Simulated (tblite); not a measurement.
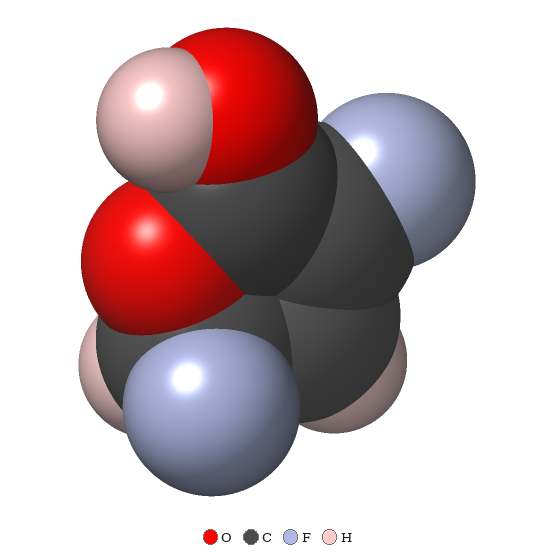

Charge 0, doublet. The geometry was computed by an optimisation with GFN2-xTB. A GFN2-xTB frequency run at this geometry shows a minimum.

Give the structural formula.

SMILES: OC1=C(F)[CH][C@@H](F)O1

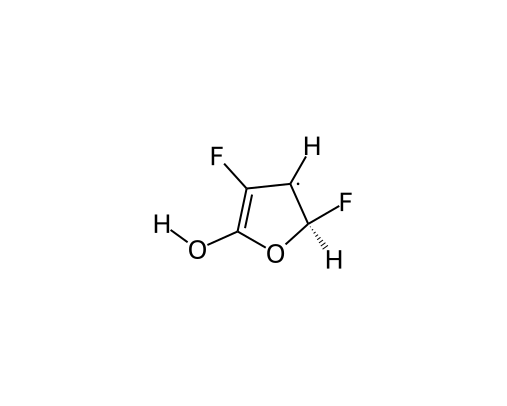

The GFN2-xTB harmonic vibrations run behind this (11 atoms in its input) took 0.19 s of wall time on one thread of Intel Xeon 6975P-C, with a peak memory of 0.18 GiB. The host was shared with other jobs, which can slow a run.
